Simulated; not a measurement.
# CdH₂: crystal structure

CdH₂ (space group Fm3̄m, No. 225), a = 5.017 Å. This is the relaxed structure, by PBEsol.

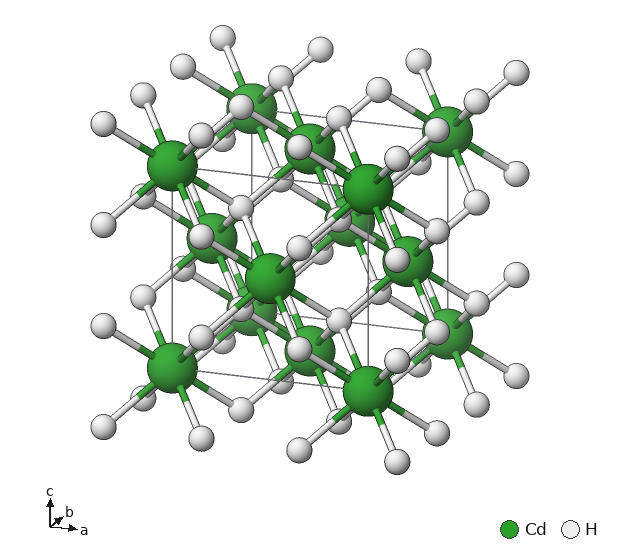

Thin lines mark the conventional cell. Atoms beyond the cell are drawn where they complete the neighbours of those inside.

Each Cd has eight H neighbours, 2.17 Å away, at the corners of a regular cube. The CdH₈ cubes share edges with one another. Each H is bound to four Cd. Taken together, the bonds run through the whole crystal in three dimensions.

The conventional cell holds 4 formula units in 126.3 Å³, which makes a density of 6.02 g/cm³. The structure was constructed for the calculation and doesn't come from an experiment.
